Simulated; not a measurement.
## Simulated STM of Au(110)-(2x1)-Bi, hollow site

Aim: Tersoff-Hamann images and vacuum spectra of Au(110)-(2x1)-Bi, hollow site.

Main program and level: unnamed code; plane-wave DFT, PBE, built-in PAW, in the first sound run; inputs show where later runs differ.

## 1. The starting structure

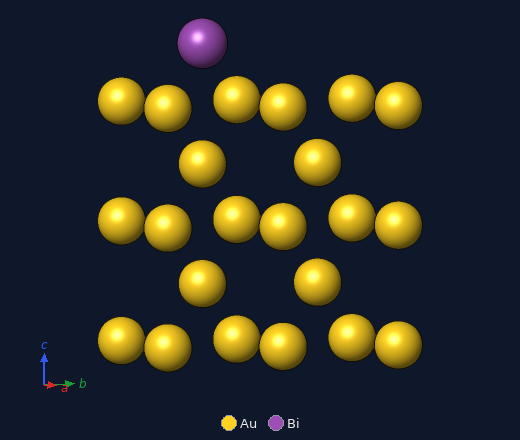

The cell as given, from the side, with the c axis up (gold yellow, bismuth purple). Some periodic images of atoms are drawn too.

The cell holds 11 atoms: 10 Au and 1 Bi. Cell: a = 4.080 Å, b = 5.770 Å, c = 24.235 Å, α = 90.0°, β = 90.0°, γ = 90.0°. Vacuum lies along c.

## 2. Relaxation

The structure is relaxed first, because levels and dipoles at a surface follow the positions of the outer atoms.

The input, input.yaml:

```yaml
crystal:
  lattice:
    - [4.08, 0.0, 0.0]
    - [0.0, 5.7699913345, 0.0]
    - [0.0, 0.0, 24.234854468]
  atoms:
    - { symbol: Au, position: [0.0, 0.0, 0.350734518] }
    - { symbol: Au, position: [0.0, 0.5, 0.350734518] }
    - { symbol: Au, position: [0.5, 0.25, 0.4102561394] }
    - { symbol: Au, position: [0.5, 0.75, 0.4102561394] }
    - { symbol: Au, position: [0.0, 0.0, 0.4697777609] }
    - { symbol: Au, position: [0.0, 0.5, 0.4697777609] }
    - { symbol: Au, position: [0.5, 0.25, 0.5292993823] }
    - { symbol: Au, position: [0.5, 0.75, 0.5292993823] }
    - { symbol: Au, position: [0.0, 0.0, 0.5888210038] }
    - { symbol: Au, position: [0.0, 0.5, 0.5888210038] }
    - { symbol: Bi, position: [0.5, 0.25, 0.649265482] }
kpoints:
  mp_grid: { grid: [7, 5, 1] }
hamiltonian:
  xc: pbe
scf:
  occupations: { method: fermi_dirac, width: 0.1 }
  convergence: { dr2_threshold: 1.0e-08 }
efield:
  axis: 3
  dipole_correction: true
  ramp_position: 0.97
  ramp_width: 0.06
relax:
  f_tol: 0.015
  max_steps: 90
  constraints: [{ sites: [0, 1, 2, 3] }]
output:
  write_potential: true
  write_density: true
  volumetric_format: npy
```

Command:

```bash
dft run input.yaml --threads 4 --pin off --max-ram 12288MiB --backend cpu --events-out ev --progress --plain --runs-dir out
```

Numbers of over 12 decimals in the logs are rounded to 6 here.

The log of the run:

```text
Engine: dft, aarch64-unknown-linux-gnu
Pseudopotentials: kind: paw
Pseudopotential: Au, paw, valence charge 19, recommended cutoff 420 eV (normal), Au.paw
Pseudopotential: Bi, paw, valence charge 15, recommended cutoff 420 eV (normal), Bi.paw
Functional definition: PBE
  parameter kappa = 0.804
  parameter beta = 0.066725
  exchange = pbe_x(kappa = kappa, mu = beta*pi^2/3)
  correlation = pbe_c(beta = beta)
Crystal: 11 atoms, lattice volume = 570.526 Å³
Basis set: ecut = 420 eV, 11183 PW (Γ), exchange–correlation on 60×80×324 points (8 copies of the dense FFT grid, shifted against one another)
Bands: 123, of which v1, the nominal top of the filled ones, is band 103 counted from 1 (102 counted from 0)
Symmetry: 4 space group operations
Space group: Pmm2 (ITA 25), of the structure as read, at distance tolerance 8.3e-5 Å
k-points: 12 of 35
Non-local potential: Au, projectors of the file, l = 0: 3, l = 1: 2, l = 2: 2, l = 3: 1
Non-local potential: Bi, projectors of the file, l = 0: 2, l = 1: 2, l = 2: 2, l = 3: 2
PAW form: soft (Blöchl's): semilocal exchange-correlation on the pseudo side does not see the compensation charge
PAW one-centre angular grid: Au, 590 points (default); XC on 64 Gauss nodes
PAW one-centre angular grid: Bi, 590 points (default); XC on 64 Gauss nodes
Initial density: superposition of atomic densities (neutral atoms: chi_scale 0, normalization atom), corrected by the library's trained network
Initial wavefunctions: pseudopotential atomic-orbital guess
Functional: x = pbe(κ = 0.804, μ = 0.219515), c = pbe(β = 0.066725)
SCF iter   1: F=—  HF=-143887.616270 eV  |F-HF|=—  |Δ(HF+E_count)|=         —  Δρ=2.39e-3  dr2=4.91e-1  ethr=1.77e-3  p=0.096 e·Å  D=3.03e-2 V/Å  ΔV_dip=-0.74 eV  dr2_dipole=1.41e-1  V_vac-E_F(+/−)=3.75/4.49 eV  ⟨swp⟩=7.4  Hψ=6057  notcnv=0  defer=58
efield: sawtooth ramp at fractional position 0.9700 (set: `efield.ramp_position`, or a place that a band, a saddle search or an elastic batch's reference lends), width 0.0600; the density the first Hamiltonian is built on has a dipole p = 0.096 e·Å; the dipole correction subtracts the counter field D = 3.03e-2 V/Å, which shifts the + side's vacuum level by -0.74 eV against the − side's; the planar-averaged density in the ramp window peaks in size at 7.4e-6 e/Å³
preconditioner: auto → LDOS  [metal: Δε(μ)=0.103 eV  Ē_g=9.904 eV  σ=0.100 eV  W_gap=0.25  n_scr=126 (ndim 8)  ℏωp=17.4 eV  f_vac=0.598  D(μ)=4.21/eV (n_scr^D=14)  β→1.0]
SCF iter   2: F=—  HF=-143887.624479 eV  |F-HF|=—  |Δ(HF+E_count)|=   8.21e-3  Δρ=1.68e-3  dr2=4.21e-2  ethr=2.39e-4  p=0.144 e·Å  D=4.57e-2 V/Å  ΔV_dip=-1.11 eV  dr2_dipole=3.95e-3  V_vac-E_F(+/−)=3.86/4.97 eV  ⟨swp⟩=2.3  Hψ=2356  notcnv=0  defer=105
SCF iter   3: F=—  HF=-143887.620233 eV  |F-HF|=—  |Δ(HF+E_count)|=   4.25e-3  Δρ=7.75e-4  dr2=7.57e-3  ethr=2.05e-5  p=0.133 e·Å  D=4.20e-2 V/Å  ΔV_dip=-1.02 eV  dr2_dipole=6.08e-4  V_vac-E_F(+/−)=3.85/4.87 eV  ⟨swp⟩=2.0  Hψ=2191  notcnv=0  defer=105
SCF iter   4: F=—  HF=-143887.618650 eV  |F-HF|=—  |Δ(HF+E_count)|=   1.58e-3  Δρ=1.35e-4  dr2=2.04e-4  ethr=3.70e-6  p=0.137 e·Å  D=4.34e-2 V/Å  ΔV_dip=-1.05 eV  dr2_dipole=2.41e-5  V_vac-E_F(+/−)=3.85/4.90 eV  ⟨swp⟩=2.0  Hψ=2176  notcnv=0  defer=105
SCF iter   5: F=—  HF=-143887.618634 eV  |F-HF|=—  |Δ(HF+E_count)|=   1.61e-5  Δρ=3.38e-5  dr2=8.28e-6  ethr=9.94e-8  p=0.137 e·Å  D=4.34e-2 V/Å  ΔV_dip=-1.05 eV  dr2_dipole=3.10e-7  V_vac-E_F(+/−)=3.85/4.91 eV  ⟨swp⟩=3.6  Hψ=3055  notcnv=0  defer=105
SCF iter   6: F=—  HF=-143887.619176 eV  |F-HF|=—  |Δ(HF+E_count)|=   5.42e-4  Δρ=1.23e-5  dr2=9.79e-7  ethr=4.04e-9  p=0.137 e·Å  D=4.35e-2 V/Å  ΔV_dip=-1.05 eV  dr2_dipole=4.18e-9  V_vac-E_F(+/−)=3.85/4.91 eV  ⟨swp⟩=2.0  Hψ=2186  notcnv=0  defer=105
SCF iter   7: F=—  HF=-143887.619178 eV  |F-HF|=—  |Δ(HF+E_count)|=   1.12e-6  Δρ=4.08e-6  dr2=1.00e-7  ethr=4.78e-10  p=0.137 e·Å  D=4.35e-2 V/Å  ΔV_dip=-1.05 eV  dr2_dipole=1.57e-10  V_vac-E_F(+/−)=3.85/4.91 eV  ⟨swp⟩=2.8  Hψ=2890  notcnv=0  defer=105
SCF iter   8: F=-143887.619178 eV  HF=-143887.619178 eV  |F-HF|=2.93e-8  |Δ(HF+E_count)|=   2.06e-7  Δρ=1.12e-6  dr2=9.82e-9  ethr=4.88e-12  p=0.137 e·Å  D=4.35e-2 V/Å  ΔV_dip=-1.05 eV  dr2_dipole=3.48e-10  V_vac-E_F(+/−)=3.85/4.91 eV  ⟨swp⟩=9.0  Hψ=11694  notcnv=0
SCF 1 converged in 8 iterations: F = -143887.619178 eV  dr2 = 9.82e-9
  greatest PAW one-centre occupation: 1.000 electrons in one spin orbital (limit 2), on the Au atom at site 2 (counted from 0), in its partial waves of l = 0
relax step   1: F+E_penalty+E_count = -143887.61917776 eV  Δ(F+E_penalty+E_count) = +0.000e0 eV  max|allowed force component| = 6.928e-1 eV/Å  Δτ_max = 0.0000 Å  (8 SCF iters, accepted)
Initial density: handed on by an earlier stage of this run
Initial wavefunctions: those handed on with the density
iter 1 solved again at ethr=6.64e-5 eV; its pass at ethr=3.10e-3 eV (dr2=1.36e-1 eV) is discarded
SCF iter   1: F=—  HF=-143887.838459 eV  |F-HF|=—  |Δ(HF+E_count)|=         —  Δρ=5.52e-3  dr2=1.42e-1  ethr=6.64e-5  p=0.137 e·Å  D=4.35e-2 V/Å  ΔV_dip=-1.05 eV  dr2_dipole=1.26e-4  V_vac-E_F(+/−)=3.89/4.94 eV  ⟨swp⟩=1.8  Hψ=6062  notcnv=0  defer=97
efield: sawtooth ramp at fractional position 0.9700 (set: `efield.ramp_position`, or a place that a band, a saddle search or an elastic batch's reference lends), width 0.0600; the density the first Hamiltonian is built on has a dipole p = 0.137 e·Å; the dipole correction subtracts the counter field D = 4.35e-2 V/Å, which shifts the + side's vacuum level by -1.05 eV against the − side's; the planar-averaged density in the ramp window peaks in size at 4.5e-6 e/Å³
preconditioner: auto → LDOS  [metal: Δε(μ)=0.062 eV  Ē_g=9.839 eV  σ=0.100 eV  W_gap=0.15  n_scr=126 (ndim 8)  ℏωp=17.4 eV  f_vac=0.593  D(μ)=4.28/eV (n_scr^D=14)  β→1.0]
SCF iter   2: F=—  HF=-143887.844631 eV  |F-HF|=—  |Δ(HF+E_count)|=   6.17e-3  Δρ=3.38e-3  dr2=2.05e-1  ethr=6.64e-5  p=0.136 e·Å  D=4.31e-2 V/Å  ΔV_dip=-1.05 eV  dr2_dipole=2.42e-2  V_vac-E_F(+/−)=3.87/4.91 eV  ⟨swp⟩=2.1  Hψ=2631  notcnv=0  defer=97
SCF iter   3: F=—  HF=-143887.803541 eV  |F-HF|=—  |Δ(HF+E_count)|=   4.11e-2  Δρ=6.48e-4  dr2=5.17e-3  ethr=6.64e-5  p=0.133 e·Å  D=4.23e-2 V/Å  ΔV_dip=-1.03 eV  dr2_dipole=1.37e-3  V_vac-E_F(+/−)=3.89/4.92 eV  ⟨swp⟩=2.0  Hψ=2580  notcnv=0  defer=97
SCF iter   4: F=—  HF=-143887.803607 eV  |F-HF|=—  |Δ(HF+E_count)|=   6.67e-5  Δρ=3.64e-4  dr2=1.50e-3  ethr=2.52e-6  p=0.133 e·Å  D=4.22e-2 V/Å  ΔV_dip=-1.02 eV  dr2_dipole=4.89e-5  V_vac-E_F(+/−)=3.89/4.91 eV  ⟨swp⟩=2.8  Hψ=2768  notcnv=0  defer=97
[...]
SCF iter   8: F=—  HF=-143887.869137 eV  |F-HF|=—  |Δ(HF+E_count)|=   3.21e-7  Δρ=1.57e-6  dr2=3.25e-8  ethr=1.17e-10  p=0.136 e·Å  D=4.32e-2 V/Å  ΔV_dip=-1.05 eV  dr2_dipole=1.06e-8  V_vac-E_F(+/−)=3.88/4.93 eV  ⟨swp⟩=2.0  Hψ=2125  notcnv=0  defer=105
SCF iter   9: F=-143887.869137 eV  HF=-143887.869137 eV  |F-HF|=1.21e-8  |Δ(HF+E_count)|=   1.09e-8  Δρ=6.19e-7  dr2=4.00e-9  ethr=4.88e-12  p=0.136 e·Å  D=4.32e-2 V/Å  ΔV_dip=-1.05 eV  dr2_dipole=8.93e-10  V_vac-E_F(+/−)=3.88/4.93 eV  ⟨swp⟩=10.4  Hψ=10594  notcnv=0
SCF 3 converged in 9 iterations: F = -143887.869137 eV  dr2 = 4.00e-9
  greatest PAW one-centre occupation: 1.000 electrons in one spin orbital (limit 2), on the Au atom at site 7 (counted from 0), in its partial waves of l = 0
relax step   3: F+E_penalty+E_count = -143887.86913733 eV  Δ(F+E_penalty+E_count) = -6.532e-2 eV  max|allowed force component| = 9.075e-2 eV/Å  Δτ_max = 0.1213 Å  (9 SCF iters, accepted)
[...]
relax step   4: F+E_penalty+E_count = -143887.87239660 eV  Δ(F+E_penalty+E_count) = -3.259e-3 eV  max|allowed force component| = 4.152e-2 eV/Å  Δτ_max = 0.0210 Å  (7 SCF iters, accepted)
SCF iter   1: F=—  HF=-143887.872287 eV  |F-HF|=—  |Δ(HF+E_count)|=         —  Δρ=2.37e-4  dr2=2.20e-4  ethr=2.24e-6  p=0.137 e·Å  D=4.35e-2 V/Å  ΔV_dip=-1.06 eV  dr2_dipole=1.45e-5  V_vac-E_F(+/−)=3.88/4.94 eV  ⟨swp⟩=3.0  Hψ=2843  notcnv=0  defer=99
efield: sawtooth ramp at fractional position 0.9700 (set: `efield.ramp_position`, or a place that a band, a saddle search or an elastic batch's reference lends), width 0.0600; the density the first Hamiltonian is built on has a dipole p = 0.137 e·Å; the dipole correction subtracts the counter field D = 4.35e-2 V/Å, which shifts the + side's vacuum level by -1.06 eV against the − side's; the planar-averaged density in the ramp window peaks in size at 5.3e-6 e/Å³
preconditioner: auto → LDOS  [metal: Δε(μ)=0.045 eV  Ē_g=9.780 eV  σ=0.100 eV  W_gap=0.11  n_scr=126 (ndim 8)  ℏωp=17.4 eV  f_vac=0.588  D(μ)=4.46/eV (n_scr^D=14)  β→1.0]
SCF iter   2: F=—  HF=-143887.872281 eV  |F-HF|=—  |Δ(HF+E_count)|=   6.22e-6  Δρ=1.12e-4  dr2=1.20e-4  ethr=1.07e-7  p=0.138 e·Å  D=4.36e-2 V/Å  ΔV_dip=-1.06 eV  dr2_dipole=3.63e-6  V_vac-E_F(+/−)=3.88/4.94 eV  ⟨swp⟩=2.9  Hψ=3100  notcnv=0  defer=99
SCF iter   3: F=—  HF=-143887.872240 eV  |F-HF|=—  |Δ(HF+E_count)|=   4.06e-5  Δρ=2.41e-5  dr2=3.75e-6  ethr=5.88e-8  p=0.138 e·Å  D=4.37e-2 V/Å  ΔV_dip=-1.06 eV  dr2_dipole=6.84e-8  V_vac-E_F(+/−)=3.88/4.94 eV  ⟨swp⟩=2.0  Hψ=2418  notcnv=0  defer=99
SCF iter   4: F=—  HF=-143887.872749 eV  |F-HF|=—  |Δ(HF+E_count)|=   5.08e-4  Δρ=7.49e-6  dr2=5.40e-7  ethr=1.83e-9  p=0.138 e·Å  D=4.37e-2 V/Å  ΔV_dip=-1.06 eV  dr2_dipole=9.42e-10  V_vac-E_F(+/−)=3.88/4.94 eV  ⟨swp⟩=2.9  Hψ=2807  notcnv=0  defer=99
SCF iter   5: F=—  HF=-143887.872749 eV  |F-HF|=—  |Δ(HF+E_count)|=   4.23e-8  Δρ=2.11e-6  dr2=3.77e-8  ethr=2.63e-10  p=0.138 e·Å  D=4.37e-2 V/Å  ΔV_dip=-1.06 eV  dr2_dipole=5.12e-9  V_vac-E_F(+/−)=3.88/4.94 eV  ⟨swp⟩=2.4  Hψ=2253  notcnv=0  defer=99
SCF iter   6: F=-143887.872749 eV  HF=-143887.872749 eV  |F-HF|=7.83e-9  |Δ(HF+E_count)|=   4.83e-8  Δρ=6.44e-7  dr2=5.54e-9  ethr=4.88e-12  p=0.138 e·Å  D=4.37e-2 V/Å  ΔV_dip=-1.06 eV  dr2_dipole=6.10e-10  V_vac-E_F(+/−)=3.88/4.94 eV  ⟨swp⟩=10.2  Hψ=10572  notcnv=0
SCF 5 converged in 6 iterations: F = -143887.872749 eV  dr2 = 5.54e-9
relax step   5: F+E_penalty+E_count = -143887.87274867 eV  Δ(F+E_penalty+E_count) = -3.521e-4 eV  max|allowed force component| = 8.632e-3 eV/Å  Δτ_max = 0.0098 Å  (6 SCF iters, accepted)
NSCF: frozen V_eff on 12 k-points
the band table was solved once a step of the walk had ended and its energy, with any forces and stress, was formed, with the checks that follow a solve (8051 applications of the Hamiltonian). They found nothing against the state; the energy, forces and stress were not computed again (output.eigenvalues in the input reference)
WARN: The output density's exchange-correlation potential varies sharply where the density is thin. Do not read a vacuum level from v_tot or v_xc, or from such a field of the output density. On a cell that repeats whose density bears no net charge and no dipole along the vacuum's axis use v_es (v_loc + v_h of the components); under efield.dipole_correction with no amplitude use v_es + v_field, which holds any externa [...]
SCF converged after 6 iterations
Free energy (F): -143887.872749 eV
Harris-Foulkes:  -143887.872749 eV  (|F-HF|=7.83e-9)
Internal energy: -143887.729844 eV  (E = F + TS)
E sigma→0 (E₀):  -143887.801296 eV
Entropy (-TS):   -0.142905 eV (-12.991 meV/atom)
Fermi energy:    3.869876 eV
Dipole field:    D = 0.043640 V/Å  (p = 0.137593 e·Å, saw-weighted, corrected)
Work function:   Φ+ = 3.8815 eV   Φ− = 4.9391 eV
Levels:          The Fermi level and band energies are counted from a zero that moves with the ramp; work functions are not
--- Per-component energies (eV) ---
  E_band       = -5388.748470
  E_kinetic    = 6343.513912
  E_local      = -301926.643520  (includes V_loc(G=0)·N_el)
  E_nonlocal   = 1303.162161
  E_hartree    = 147840.560936
  E_xc         = -2424.639510
  E_vxc        = -2886.982730  (∫ρ·V_xc dr)
  E_paw        = -107732.153598  (= ΣΔE_a)
  E_vpaw       = -3905.491439  (= ΣTr[D̂ρ^β])
  E_aug_tail   = 0.013949  (compensation charges beyond the density's cutoff)
  E_efield     = 0.003002  (sawtooth field / dipole correction)
  E_vefield    = 2.550117  (∫n·V_field dr)
  E_ewald      = 112708.452823
  E_smearing   = -0.142905  (= −TS)
  E_closure    = 0.000000  (closes the sum)
  Σ components = -143887.872749   (vs F -143887.872749, Δ=0.00e0)
--- Forces (eV/Å), atoms counted from 1 ---
  atom   1  Au    -0.00000000     0.05915176     0.23746984
  atom   2  Au     0.00000000    -0.05915176     0.23746984
  atom   3  Au    -0.00000000    -0.00000000    -0.18359587
  atom   4  Au    -0.00000000     0.00000000    -0.29099885
  atom   5  Au     0.00000000     0.00061867     0.00092630
  atom   6  Au    -0.00000000    -0.00061867     0.00092630
  atom   7  Au    -0.00000000     0.00000000    -0.00235803
  atom   8  Au    -0.00000000     0.00000000     0.00001952
  atom   9  Au    -0.00000000    -0.00048766     0.00438039
  atom  10  Au     0.00000000     0.00048766     0.00438039
  atom  11  Bi    -0.00000000     0.00000000    -0.00863196
  max |Σ_I F_I| component: 1.21e-5 eV/Å
--- Band table (eV; the first three rows and the last of 12) ---
  k-point 0: bands = [... 99 lower, 3.3921, 3.4032, 4.0233, 4.0461, 4.1723, 4.5724, 4.9063, 5.1581, ... 16 higher]
  k-point 1: bands = [... 99 lower, 2.3163, 2.5372, 3.0297, 4.0461, 4.7630, 5.2650, 5.5185, 6.1589, ... 16 higher]
  k-point 2: bands = [... 99 lower, 2.1086, 2.2148, 2.7750, 3.9920, 5.1393, 5.7541, 6.0451, 6.8137, ... 16 higher]
  k-point 11: bands = [... 99 lower, 2.5660, 2.9912, 3.1782, 3.5889, 3.8838, 4.3306, 4.6501, 5.2772, ... 16 higher]
--- Relaxed structure (5 steps of the walk, 5 accepted, 0 SCFs on fresh bases) ---
  F+E_penalty+E_count = -143887.87274867 eV   max|allowed force component| = 8.632e-3 eV/Å
  atoms:
    - { symbol: Au, position: [0.0, 0.0, 0.350734518] }
    - { symbol: Au, position: [0.0, 0.500000, 0.350734518] }
    - { symbol: Au, position: [0.5, 0.250000, 0.4102561394] }
    - { symbol: Au, position: [0.5, 0.750000, 0.4102561394] }
    - { symbol: Au, position: [3.2376524787275523e-19, -0.00412416, 0.474641] }
    - { symbol: Au, position: [-3.237652478727535e-19, 0.504124, 0.474641] }
    - { symbol: Au, position: [0.5, 0.250000, 0.532883] }
    - { symbol: Au, position: [0.5, 0.750000, 0.540879] }
    - { symbol: Au, position: [6.617162201168967e-19, -0.00842901, 0.601428] }
    - { symbol: Au, position: [-6.617162201168904e-19, 0.508429, 0.601428] }
    - { symbol: Bi, position: [0.5, 0.250000, 0.658980] }
```

It took 2.2 min on 4 threads of Arm Neoverse V1, shared host; peak memory 2 GiB.

The steps of the relaxation:

| step | energy less that of the first step (eV) | largest force component (eV/Å) |
| --- | --- | --- |
| 1 | 0.0000 | 0.6928 |
| 2 | -0.1846 | 0.6031 |
| 3 | -0.2500 | 0.0907 |
| 4 | -0.2532 | 0.0415 |
| 5 | -0.2536 | 0.0086 |

Forces are held to the 4 operations that the run works with; a distortion that breaks them can't arise in this run.

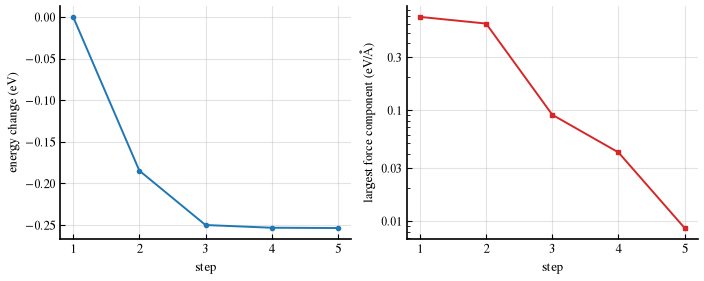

Energy and largest force along the relaxation.

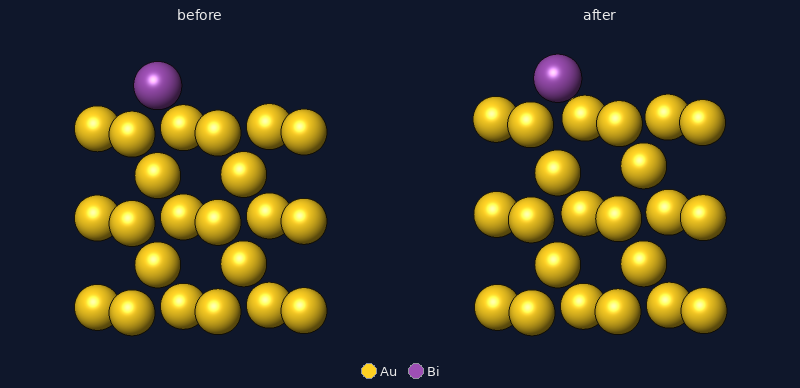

The structure before and after the relaxation, drawn at the same scale.

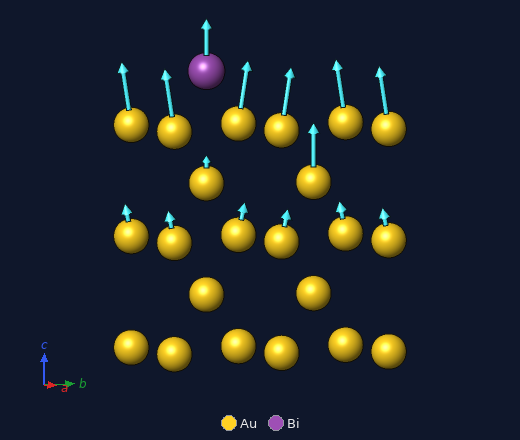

Displacements in the relaxation, exaggerated; the longest in the cell stands for 0.31 Å. Some periodic images of atoms are drawn too.

The atoms that moved most (Å):

| atom | dx | dy | dz | length |
| --- | --- | --- | --- | --- |
| Au10 | 0.000 | 0.049 | 0.306 | 0.309 |
| Au9 | 0.000 | -0.049 | 0.306 | 0.309 |
| Au8 | 0.000 | 0.000 | 0.281 | 0.281 |
| Bi11 | 0.000 | 0.000 | 0.235 | 0.235 |
| Au5 | 0.000 | -0.024 | 0.118 | 0.120 |
| Au6 | 0.000 | 0.024 | 0.118 | 0.120 |
| Au7 | 0.000 | 0.000 | 0.087 | 0.087 |

This step gave:

| Property | Result |
| --- | --- |
| energy at zero smearing | -143887.8013 eV |
| work function, upper face | 3.882 eV |
| work function, lower face | 4.939 eV |
| dipole along the normal | 0.1376 e·Å |
| step between the vacuum levels | -1.058 eV |

The relaxation took 5 steps and lowered the energy by 0.25 eV; the largest force on the free atoms ends at 0.0086 eV/Å.

The work function of the upper face is 3.88 eV.

(Part 1 of 3 ends here.)

[Logs are printed without paths, hosts, clocks, repeated set-up lines and the standing remarks that a program may print on its own settings, such as how far it seeks lower states.]

[Hosts, paths, dates, database ids (printed as entryN), source tags and the programs' standing remarks are cut or masked in the printed files.]
